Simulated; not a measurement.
# Calculations on GaH₅O

**1. Relaxation**

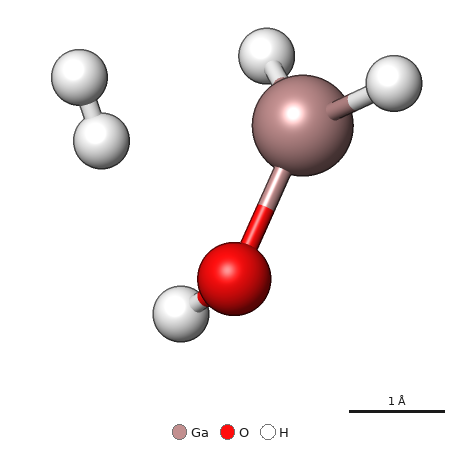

Starting structure of GaH$_{5}$O. Style: ball-and-stick. Shown at a tilt.

The run was meant to prepare an end point of a later path (reaction) calculation, from a guessed geometry; whether the relaxed structure still is that end point isn't judged here.

The calculation used RKS B3LYP-D4/def2-SVP.

Input
```yaml
crystal:
  periodic: [false, false, false]
  atoms:
    - { symbol: Ga, position_ang: [-0.048214, -0.23648, 0.037128] }
    - { symbol: O, position_ang: [0.008539, -0.330024, 1.830867] }
    - { symbol: H, position_ang: [-0.841606, -0.373749, 2.288186] }
    - { symbol: H, position_ang: [1.382319, -0.268634, -0.588264] }
    - { symbol: H, position_ang: [-1.451205, -0.157854, -0.659911] }
    - { symbol: H, position_ang: [0.079722, 2.393145, 0.905819] }
    - { symbol: H, position_ang: [0.109545, 1.836195, 1.361075] }
basis:
  gaussian: { orbitals: def2-SVP }
hamiltonian:
  xc: b3lyp
  dispersion: d4
relax:
  f_tol: 0.03
  max_steps: 50
```

Launched with:
```bash
dft run input.yaml --threads 1 --pin off --max-ram 2048MiB --backend cpu --events-out ev --progress --plain --runs-dir out
```

Q: What does the optimiser find from here?

A: The energy falls by 9.02 kJ/mol in 5 accepted moves (6 points after the start). Largest force component: 1.5 eV/Å at the start, 0.015 eV/Å at the end. The line search rejected the trial step at point 4 of the run, counted from 0. The largest moves after the best rigid fit, 0.30 Å, are those of H6 and H7. By element the largest moves are H 0.30 Å, O 0.18 Å, Ga 0.11 Å. Among the contacts that change: H6–H7 0.720 → 0.762 Å.

The structure at the end:

```xyz
7

Ga   -0.0524   -0.3491    0.0354
O    -0.0056   -0.5087    1.8264
H    -0.8712   -0.5098    2.2554
H     1.3658   -0.3567   -0.6145
H    -1.4559   -0.2389   -0.6580
H     0.1188    2.6930    0.9073
H     0.1396    2.1328    1.4229
```

After the run, drawn alike:

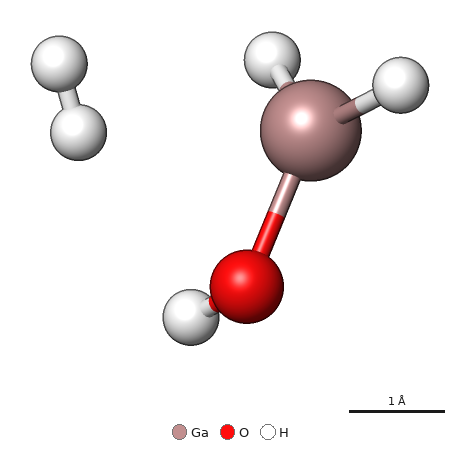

Limits of the set-up: the start holds two separate molecules, 2.2 Å apart at their closest, whose relative position is a soft coordinate.

**2. Relaxation**

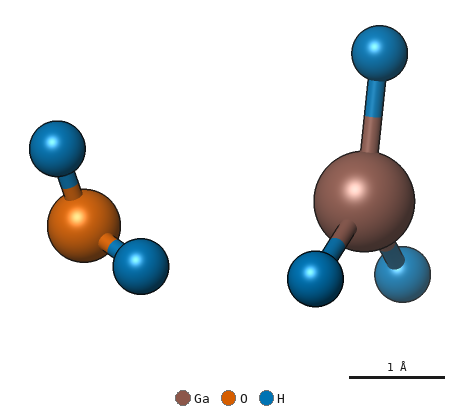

This is the input geometry for a relaxation of GaH5O. A ball-and-stick model, seen at a tilt.

The run was meant to prepare an end point of a later path (reaction) calculation, from a guessed geometry; whether the relaxed structure still is that end point isn't judged here.

Method: RKS B3LYP-D4/def2-SVP.

Input
```yaml
crystal:
  periodic: [false, false, false]
  atoms:
    - { symbol: Ga, position_ang: [0.054307, 0.438684, -0.498112] }
    - { symbol: O, position_ang: [-0.015214, 0.071445, 2.454354] }
    - { symbol: H, position_ang: [-0.95113, -0.048534, 2.670607] }
    - { symbol: H, position_ang: [1.424736, -0.133552, -1.00109] }
    - { symbol: H, position_ang: [-1.327937, -0.19994, -0.892589] }
    - { symbol: H, position_ang: [0.040561, 1.753049, 0.371311] }
    - { symbol: H, position_ang: [0.013777, 0.981449, 2.07042] }
basis:
  gaussian: { orbitals: def2-SVP }
hamiltonian:
  xc: b3lyp
  dispersion: d4
relax:
  f_tol: 0.03
  max_steps: 50
```

Launched with:
```bash
dft run input.yaml --threads 1 --pin off --max-ram 2048MiB --backend cpu --events-out ev --progress --plain --runs-dir out
```

**Predict the outcome.**

The largest move after the best rigid fit is that of H6, 0.54 Å. Largest moves by element: H 0.54 Å, O 0.52 Å, Ga 0.28 Å. Some distances before and after: Ga1–O2 2.976 → 2.203 Å, O2–H7 0.988 → 0.969 Å, Ga1–H5 1.573 → 1.584 Å, Ga1–H6 1.576 → 1.585 Å. New bonds form, among them: Ga1–O2 (2.98 → 2.20 Å). Bond angles that change, for instance: H4–Ga1–H5 122.6° → 119.5°, H3–O2–H7 103.3° → 106.2°. After 7 geometry steps the energy has fallen by 45.5 kJ/mol. The largest force component goes from 0.68 to 0.025 eV/Å.

Step by step:

```tsv
step	E − E(0), kJ/mol	largest force component, eV/Å
0	0.00	0.6825
1	-6.54	1.9865
2	-22.18	2.3430
3	-38.50	0.6718
4	-42.76	0.2435
5	-44.05	0.2814
6	-45.46	0.0329
7	-45.48	0.0246
```

Final geometry:

```xyz
7

Ga    0.0181    0.4954   -0.2249
O    -0.0196    0.0862    1.9390
H    -0.8982   -0.2333    2.1938
H     1.3575   -0.2342   -0.6154
H    -1.3685   -0.2205   -0.4978
H     0.0176    2.0731   -0.0691
H     0.1322    0.8959    2.4493
```

The end point in the same view:

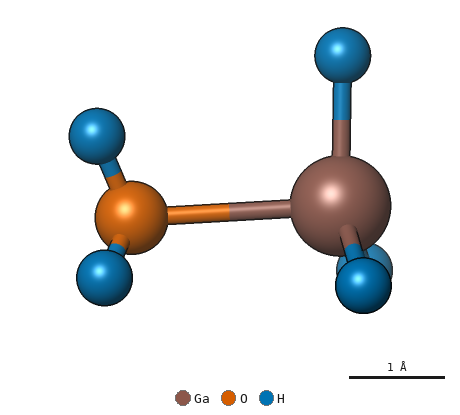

**3. Path**

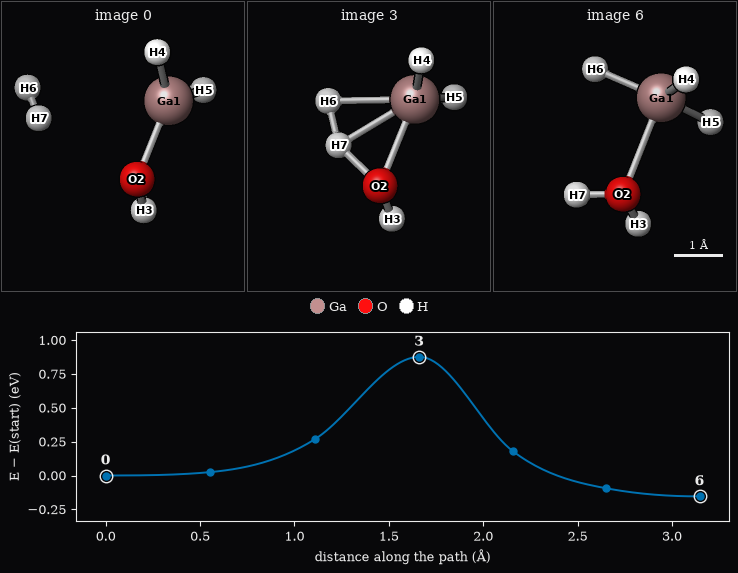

NEB run on GaH5O, made up at the start of GaH3O and H₂. Images are numbered from 0 (start) to 6 (end). A ball-and-stick model, seen at a tilt.

All numbers below come from RKS B3LYP-D4/def2-SVP. Settings: 5 movable images; climbing image; force threshold 0.05 eV/Å; iteration limit 60; starting path through a guess of the saddle point.

Q: Read off the barrier and say what moves.

A: Breaking: H6–H7 (0.76 → 1.00 at the top → 2.78 Å). Forming: Ga1–H6 (3.17 → 1.87 at the top → 1.59 Å), O2–H7 (2.68 → 1.32 at the top → 0.97 Å). The energy climbs by 0.88 eV to image 3 and then falls by 1.03 eV, so the end point sits at −0.15 eV. The band converged in 8 iterations. The largest component of the band force went from 3 to 0.019 eV/Å. The climbing image converged on the top of the path. Its vibrational analysis gives one imaginary mode (1211i cm⁻¹), as a transition state must have.

Limits of the set-up: the start holds two separate molecules, 2.7 Å apart at their closest, whose relative position is a soft coordinate.

Cost: 99 s on 1 thread of Arm Neoverse V1 (shared host), peak memory 0.14 GiB.
